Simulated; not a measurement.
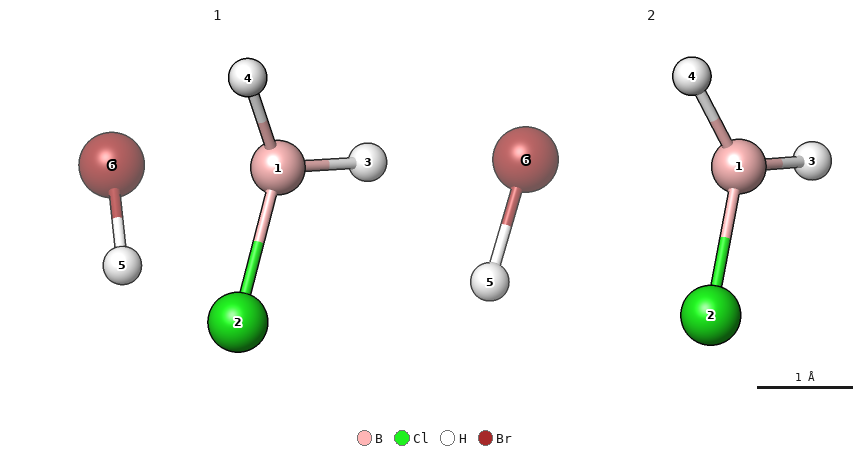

Two geometries of BH3BrCl (started from a transition state, displaced along its imaginary mode), drawn at one scale. One is the start of a relaxation, the other its converged end. The picture is a ball-and-stick view, seen from a free direction.

All numbers below come from RKS PBE0-D4/def2-TZVP. Settings: force threshold 0.005 eV/Å; at most 200 steps.

Question: Which geometry has the lower energy?

Answer: Structure 2 is the relaxed one. The energy falls by 64.1 kJ/mol in 11 accepted moves (13 points after the start). The largest force component goes from 3.9 to 0.0014 eV/Å. The line search rejected the trial steps at points 9, 11 of the run, counted from 0. H5 moves most after the best rigid fit: 0.88 Å. By element the largest moves are H 0.88 Å, Cl 0.52 Å, B 0.37 Å, Br 0.32 Å. Among the contacts that change: Cl2–H5 1.997 → 3.287 Å, Cl2–Br6 3.072 → 3.762 Å, B1–Br6 2.355 → 3.040 Å, H5–Br6 1.304 → 1.422 Å. Among the angles between lasting bonds that change: H3–B1–H4 121.0° → 124.0°.

The PBE0-D4/def2-TZVP run behind this (6 atoms in its input) took 1.7 min on 2 threads (processor not recorded). Command: `dft run in.yaml --threads 2 --pin off --events-out ev --progress --plain --max-ram 4352MiB`. The program was a development build.
